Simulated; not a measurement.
# SiH₄+ (doublet): trial inputs and their diagnosis at scale of all distances = 1.296

2 inputs are run for SiH₄+ (doublet) as typed; the log has to tell whether the result can be used and what must change.

Program: an electronic-structure code, Gaussian basis. Level of theory: the settings change from run to run. These are calculated values, not measurements.

18 further runs of the same task are left out: 15 that didn't finish, 3 set aside as unsound or not needed.

## Step 1: The geometry

The geometry derives from a PBE0/def2-TZVP stationary point (not a proven minimum). All distances are scaled together.

5 atoms, charge 1, spin multiplicity 2.

Atoms are counted from 1 here; the program's logs count them from 0.

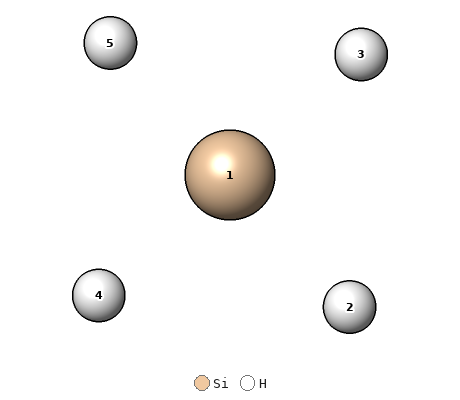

The structure; silicon light orange, hydrogen white; atoms are numbered from 1 in the order of the file.

## Step 2: Attempt 1

The input, in.yaml:

```yaml
crystal:
  periodic: [false, false, false]
  atoms:
    - {symbol: Si, position_ang: [0.000000, 0.000000, 0.000000]}
    - {symbol: H, position_ang: [-0.014471, 1.413753, 1.404578]}
    - {symbol: H, position_ang: [-0.021829, -1.404643, 1.413594]}
    - {symbol: H, position_ang: [0.021829, 1.404643, -1.413594]}
    - {symbol: H, position_ang: [0.014471, -1.413753, -1.404578]}
basis:
  gaussian: {orbitals: 6-31G}
total_charge: 1
magnetization: {spin_polarized: true, initial_magnetization: 1}
correlation: {method: bccd_t, electrons: all, diis_vectors: 12}
symmetry: c1
```

Command:

```sh
$ dft run in.yaml --threads 1 --pin off --events-out ev --progress --plain --max-ram 2393MiB
```

The log of the run:

```text
Error: YAML parse error: error: line 14 column 1: unknown field `symmetry`, expected one of crystal, accuracy, basis, kpoints, hamiltonian, magnetization, projection, total_charge, correlation, batch, efield, external_charges, scf, relax, neb, saddle, md, ramp, phonons, dielectric, real_time, elastic, magnetic_configurations, gw, evaluate, workflow, output, checkpoint, execution
  --> <input>:14:1
   |
12 | magnetization: {spin_polarized: true, initial_magnetization: 1}
13 | correlation: {method: bccd_t, electrons: all, diis_vectors: 12}
14 | symmetry: c1
   | ^ unknown field `symmetry`, expected one of crystal, accuracy, basis, kpoints, hamiltonian, magnetization, projection, total_charge, correlation, batch, efield, external_charges, scf, relax, neb, saddle, md, ramp, phonons, dielectric, real_time, elastic, magnetic_configurations, gw, evaluate, workflow, output, checkpoint, execution
```

Run time: 0.03 s. Hardware: 1 thread of AMD EPYC 9R45, shared host.

**Diagnosis.** The run was refused. The input holds a key that the program doesn't read here. Cure: remove it or spell it as the reference does.

## Step 3: Attempt 2

The input, in.yaml:

```yaml
crystal:
  periodic: [false, false, false]
  atoms:
    - {symbol: Si, position_ang: [0.000000, 0.000000, 0.000000]}
    - {symbol: H, position_ang: [-0.014471, 1.413753, 1.404578]}
    - {symbol: H, position_ang: [-0.021829, -1.404643, 1.413594]}
    - {symbol: H, position_ang: [0.021829, 1.404643, -1.413594]}
    - {symbol: H, position_ang: [0.014471, -1.413753, -1.404578]}
basis:
  gaussian: {orbitals: 6-31G}
total_charge: 1
magnetization: {spin_polarized: false, initial_magnetization: 1}
correlation: {method: sc_nevpt2, electrons: outside_noble_gas}
output: {forces: true}
```

Launched as before.

The log of the run:

```text
Error: this correlation method needs an active space: name one as the reference
```

It took 0.03 s on 1 thread of AMD EPYC 9R45, shared host.

What is wrong: The run was refused. This method needs an active space and has none. To mend it, add an active_space block.

## Step 4: Summary

```csv
attempt,level,ended,cause,time
1,BCCD(T) on UHF/6-31G,refused,the input holds a key that the program doesn't read here,0.03 s
2,'sc_nevpt2'/6-31G,refused,this method needs an active space and has none,0.03 s
```

2 refused.
